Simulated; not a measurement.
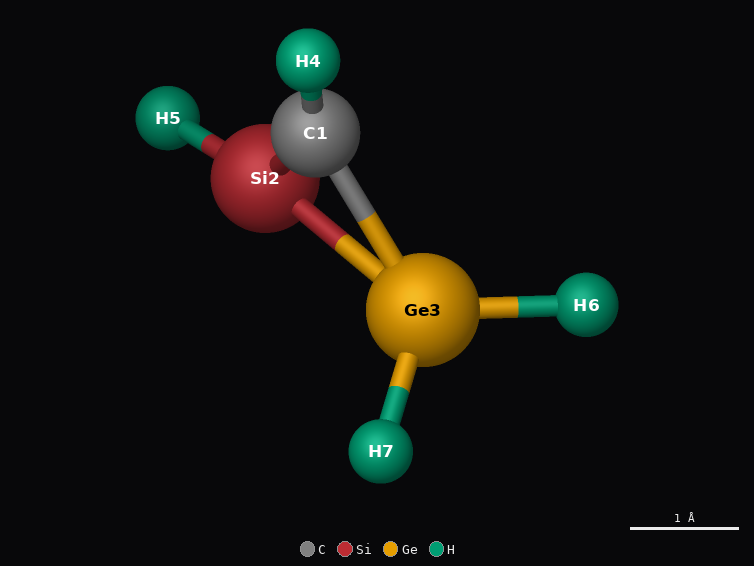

Atoms carry their numbers in the input. The computed structure is the end point of a PBE0-D4/def2-TZVP optimisation. No frequency run is at hand to confirm it as a minimum.

Estimate the angles Si2–C1–Ge3, Si2–C1–H4, Ge3–C1–H4, C1–Si2–Ge3, C1–Si2–H5, Ge3–Si2–H5, C1–Ge3–Si2, C1–Ge3–H6, Si2–Ge3–H6, H6–Ge3–H7.

```tsv
angle	degrees
Si2–C1–Ge3	76.1
Si2–C1–H4	149.5
Ge3–C1–H4	134.4
C1–Si2–Ge3	57.1
C1–Si2–H5	136.2
Ge3–Si2–H5	166.7
C1–Ge3–Si2	46.8
C1–Ge3–H6	120.4
Si2–Ge3–H6	122.7
H6–Ge3–H7	110.4
```

The PBE0-D4/def2-TZVP relaxation behind this (7 atoms in its input) needed 28 s on 2 threads of Arm Neoverse V2. The host was shared, so the time is rough. The program was a development build.
